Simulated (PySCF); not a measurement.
**Geometry relaxation, with input and output: C₄H₃F₃**

The run: geometry relaxation of C₄H₃F₃, SMILES C#C[C@@H](F)C(F)F. Method and program: PBE0-D3(BJ)/def2-SVP geometry optimisation from the GFN2-xTB point and Hessian, gas phase (PySCF 2.14.0).

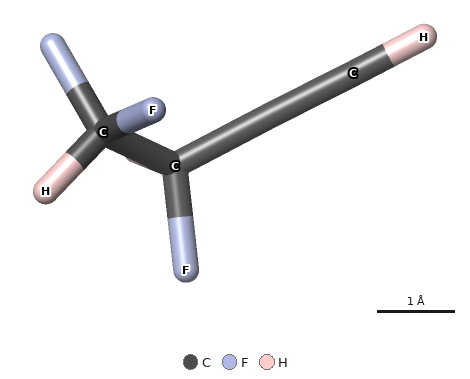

Figure 1. The input geometry (stick view, seen at a tilt). Bond lengths as drawn: C–C 1.20 to 1.54 Å, C–F 1.35 to 1.38 Å and C–H 1.05 to 1.10 Å.

### Input file
```
{"job": {"xc": "PBE0", "basis": "def2-SVP", "kind": "refine"}, "charge": 0, "multiplicity": 1}
C      2.200068     0.648915     0.120093
C      1.175015     0.103859    -0.166925
C     -0.076380    -0.568407    -0.459561
F     -0.025397    -1.894950    -0.086041
C     -1.271382     0.082869     0.267564
F     -1.738621     1.120724    -0.462609
F     -0.932392     0.581360     1.472025
H      3.101182     1.135056     0.349232
H     -0.284786    -0.553170    -1.539905
H     -2.088877    -0.641470     0.410449
```

The first line tells a small driver script what to run in PySCF; the rest is the geometry in Å.

Machine: 1 CPU thread, shared host.

Run as:
```bash
OMP_NUM_THREADS=1 python <driver script> task.json out
```

### The program's output
```
step      E/eV     max force
  0    -12322.93618   1.2118
  1    -12322.99092   0.2125
  2    -12323.00200   0.4204
  3    -12322.99517   0.4787
  4    -12323.01000   0.2563
  5    -12323.01364   0.0910
  6    -12323.01487   0.2041
  7    -12323.01566   0.0715
  8    -12323.01601   0.0173
  9    -12323.01600   0.0143
```

### Trajectory as extended XYZ (Å, eV, eV/Å), 10 frames, from step=0 to step=9
```
10
Properties=species:S:1:pos:R:3:forces:R:3 step=0 energy=-12322.93618
C     2.2001    0.6489    0.1201    0.2740   0.1670  -0.0220
C     1.1750    0.1039   -0.1669   -1.0360  -0.5810  -0.2400
C    -0.0764   -0.5684   -0.4596   -0.3220  -0.2120   0.2500
F    -0.0254   -1.8949   -0.0860   -0.0090   0.1630   0.1200
C    -1.2714    0.0829    0.2676   -0.1400   0.5010   0.0660
F    -1.7386    1.1207   -0.4626    0.1880  -0.1840  -0.1200
F    -0.9324    0.5814    1.4720    0.1320  -0.3320  -0.1560
H     3.1012    1.1351    0.3492    0.9500   0.5050   0.2660
H    -0.2848   -0.5532   -1.5399   -0.0950   0.1680  -0.0900
H    -2.0889   -0.6415    0.4104    0.0580  -0.1960  -0.0730
10
Properties=species:S:1:pos:R:3:forces:R:3 step=1 energy=-12322.99092
C     2.2188    0.6636    0.0792    0.0430   0.0360   0.0420
C     1.1705    0.1133   -0.1504   -0.1760  -0.0790  -0.0890
C    -0.0839   -0.5678   -0.4320   -0.1690  -0.0240   0.1150
F    -0.0285   -1.8801   -0.0260   -0.0240   0.0520   0.0380
C    -1.2893    0.0847    0.2633    0.0440  -0.0050  -0.0060
F    -1.6883    1.1540   -0.4558    0.0990  -0.0790   0.1060
F    -0.9774    0.4981    1.5043   -0.0430  -0.0900  -0.1760
H     3.1438    1.1500    0.3085    0.1790   0.1050   0.0120
H    -0.2906   -0.5533   -1.5163   -0.0110   0.0200  -0.0060
H    -2.1166   -0.6476    0.3297    0.0580   0.0640  -0.0360
10
Properties=species:S:1:pos:R:3:forces:R:3 step=2 energy=-12323.00200
C     2.2099    0.6821    0.0677    0.0270   0.0170  -0.0270
C     1.1663    0.1170   -0.1598   -0.0270  -0.0230   0.0260
C    -0.0871   -0.5813   -0.4179   -0.0100  -0.0020   0.0150
F    -0.0281   -1.8808    0.0253   -0.0100   0.0740  -0.0070
C    -1.2876    0.0815    0.2576   -0.0980   0.1640   0.1010
F    -1.6097    1.2071   -0.4244    0.0980  -0.3250   0.2480
F    -1.0003    0.4177    1.5321   -0.1320  -0.1020  -0.3670
H     3.1401    1.1822    0.2716   -0.0250   0.0030  -0.0070
H    -0.2950   -0.5900   -1.5032    0.0060  -0.0240   0.0180
H    -2.1501   -0.6206    0.2552    0.1700   0.2170   0.0000
10
Properties=species:S:1:pos:R:3:forces:R:3 step=3 energy=-12322.99517
C     2.2122    0.6853    0.0711   -0.0050  -0.0100  -0.0970
C     1.1632    0.1214   -0.1606    0.3000   0.1480   0.1680
C    -0.0956   -0.5795   -0.4105    0.3650   0.0150  -0.2670
F    -0.0407   -1.8706    0.0442    0.0500  -0.0990  -0.0210
C    -1.2872    0.0766    0.2530   -0.1110  -0.0070  -0.0160
F    -1.6003    1.1977   -0.4105   -0.0930   0.2590  -0.1740
F    -1.0091    0.3981    1.5156    0.0220   0.0570   0.4550
H     3.1584    1.1867    0.2601   -0.4280  -0.2050  -0.0630
H    -0.2998   -0.5838   -1.4978    0.0200  -0.1060   0.0410
H    -2.1427   -0.6170    0.2399   -0.1200  -0.0520  -0.0250
10
Properties=species:S:1:pos:R:3:forces:R:3 step=4 energy=-12323.01000
C     2.2107    0.6896    0.0508   -0.1960  -0.1060   0.0010
C     1.1646    0.1153   -0.1541    0.2270   0.1190   0.0000
C    -0.0871   -0.5859   -0.4118   -0.0080   0.0130   0.0220
F    -0.0323   -1.8785    0.0453    0.0080  -0.0160   0.0040
C    -1.2872    0.0818    0.2555   -0.0390  -0.0060   0.0260
F    -1.5803    1.2196   -0.4028    0.0250  -0.0270   0.0550
F    -1.0175    0.3818    1.5358   -0.0410  -0.0170  -0.0710
H     3.1370    1.1966    0.2580   -0.0360  -0.0070  -0.0360
H    -0.2912   -0.6053   -1.4975    0.0180  -0.0130   0.0070
H    -2.1582   -0.6001    0.2251    0.0420   0.0600  -0.0100
10
Properties=species:S:1:pos:R:3:forces:R:3 step=5 energy=-12323.01364
C     2.2019    0.6969    0.0490    0.0360   0.0280  -0.0270
C     1.1639    0.1149   -0.1645    0.0190  -0.0010   0.0450
C    -0.0872   -0.5940   -0.4067    0.0270   0.0080  -0.0290
F    -0.0305   -1.8789    0.0716    0.0070   0.0020  -0.0110
C    -1.2850    0.0827    0.2533   -0.0250  -0.0060   0.0040
F    -1.5370    1.2452   -0.3781    0.0160  -0.0360   0.0540
F    -1.0308    0.3381    1.5454   -0.0400   0.0120  -0.0330
H     3.1265    1.2160    0.2392   -0.0800  -0.0400  -0.0170
H    -0.2915   -0.6310   -1.4923    0.0110  -0.0160   0.0170
H    -2.1719   -0.5752    0.1875    0.0300   0.0500  -0.0020
10
Properties=species:S:1:pos:R:3:forces:R:3 step=6 energy=-12323.01487
C     2.1984    0.7080    0.0322   -0.0820  -0.0600  -0.0170
C     1.1641    0.1093   -0.1559    0.1140   0.0810   0.0320
C    -0.0851   -0.6030   -0.3949    0.0120   0.0040  -0.0270
F    -0.0319   -1.8833    0.0932   -0.0020  -0.0160   0.0020
C    -1.2855    0.0814    0.2521   -0.0800   0.0880   0.0230
F    -1.4892    1.2720   -0.3508    0.0200  -0.1720   0.1080
F    -1.0596    0.2920    1.5595   -0.0470  -0.0030  -0.1310
H     3.1185    1.2375    0.2081   -0.0390  -0.0160  -0.0130
H    -0.2804   -0.6502   -1.4816   -0.0020  -0.0010   0.0060
H    -2.1909   -0.5491    0.1425    0.1060   0.0940   0.0150
10
Properties=species:S:1:pos:R:3:forces:R:3 step=7 energy=-12323.01566
C     2.1981    0.7060    0.0312    0.0230   0.0160   0.0020
C     1.1650    0.1083   -0.1538   -0.0470  -0.0180  -0.0010
C    -0.0833   -0.6033   -0.3942   -0.0240   0.0000   0.0190
F    -0.0308   -1.8846    0.0916   -0.0060  -0.0140   0.0150
C    -1.2858    0.0824    0.2526    0.0420  -0.0150  -0.0080
F    -1.4878    1.2696   -0.3440   -0.0030   0.0520  -0.0490
F    -1.0685    0.2924    1.5578    0.0320  -0.0150   0.0510
H     3.1147    1.2382    0.2028    0.0430   0.0230   0.0060
H    -0.2760   -0.6510   -1.4805   -0.0160   0.0120  -0.0160
H    -2.1871   -0.5433    0.1407   -0.0430  -0.0430  -0.0200
10
Properties=species:S:1:pos:R:3:forces:R:3 step=8 energy=-12323.01601
C     2.1987    0.7071    0.0299    0.0020   0.0090   0.0000
C     1.1644    0.1096   -0.1527   -0.0030  -0.0090  -0.0010
C    -0.0838   -0.6037   -0.3926   -0.0060  -0.0040   0.0100
F    -0.0319   -1.8843    0.0963    0.0000   0.0070  -0.0040
C    -1.2858    0.0821    0.2522   -0.0050  -0.0110   0.0080
F    -1.4828    1.2724   -0.3429    0.0010   0.0040   0.0020
F    -1.0696    0.2854    1.5600    0.0000  -0.0030  -0.0170
H     3.1163    1.2406    0.1995    0.0050   0.0000   0.0000
H    -0.2775   -0.6519   -1.4792   -0.0010   0.0020  -0.0020
H    -2.1896   -0.5424    0.1339    0.0080   0.0050   0.0030
10
Properties=species:S:1:pos:R:3:forces:R:3 step=9 energy=-12323.01600
C     2.1974    0.7087    0.0299   -0.0070  -0.0110  -0.0020
C     1.1647    0.1079   -0.1521    0.0070   0.0110   0.0010
C    -0.0840   -0.6048   -0.3923   -0.0010   0.0030  -0.0050
F    -0.0331   -1.8853    0.0960    0.0000  -0.0030   0.0010
C    -1.2854    0.0819    0.2521    0.0060   0.0110  -0.0060
F    -1.4809    1.2731   -0.3427    0.0000  -0.0130   0.0060
F    -1.0686    0.2848    1.5593   -0.0020  -0.0010   0.0070
H     3.1154    1.2419    0.1992   -0.0010   0.0020  -0.0010
H    -0.2774   -0.6521   -1.4791    0.0000   0.0000   0.0000
H    -2.1898   -0.5413    0.1339   -0.0010   0.0000  -0.0010
```

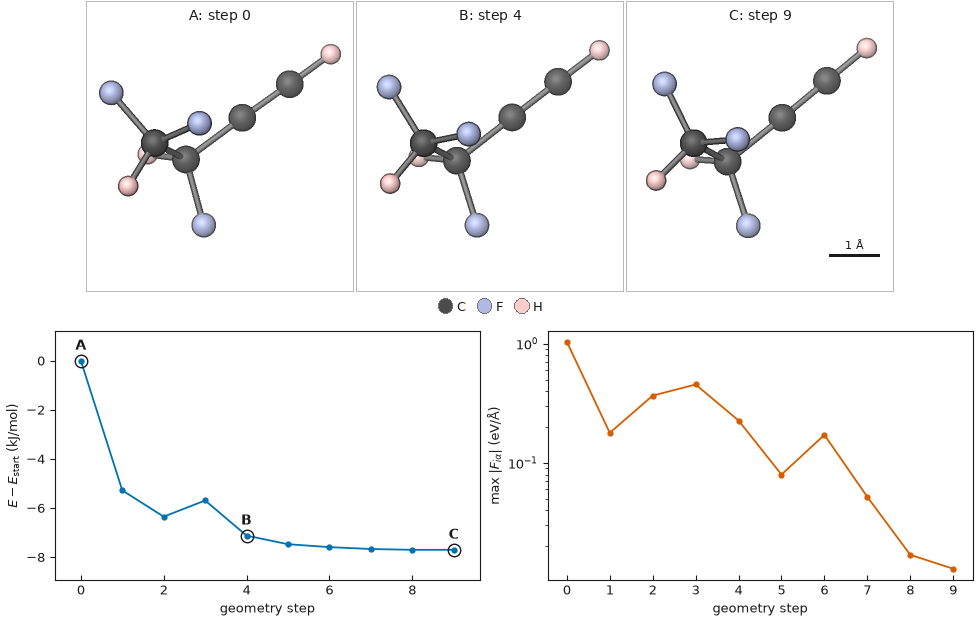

Figure 2. Frames of the relaxation (ball-and-stick view, seen at a tilt) above the curves, on which the letters mark them (steps are counted from 0).

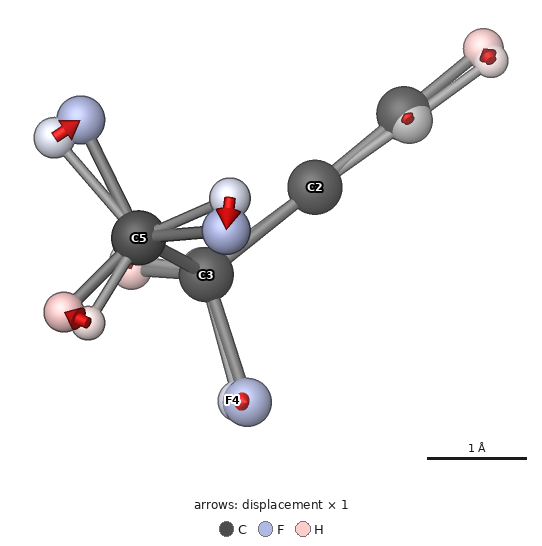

Figure 3. Start (faint) and end (solid) with the displacements as red arrows, at true length (ball-and-stick view, seen at a tilt). The two geometries are laid on each other by the best rigid fit. The atom that moves furthest after the best rigid fit is F7 (0.34 Å). By element the largest moves are F 0.34 Å, H 0.31 Å, C 0.11 Å. Among the contacts that change: C1–H8 1.049 → 1.075 Å, C3–C5 1.543 → 1.526 Å, C1–C2 1.196 → 1.209 Å, C3–F4 1.379 → 1.371 Å. Among the angles that change: F6–C5–F7 106.6° → 108.7°. After 9 geometry steps the energy has fallen by 7.70 kJ/mol. The largest force component goes from 1 to 0.013 eV/Å. (Atoms are counted from 1 in the order of the input.)

### Summary

| quantity | value |
| --- | --- |
| outcome | converged |
| total energy | −452.862489 hartree |
| wall time | 3.3 min |
| peak memory | 0.55 GiB |

Hardware: one thread of Intel Xeon at 2.5 GHz. The machine was shared with other jobs.
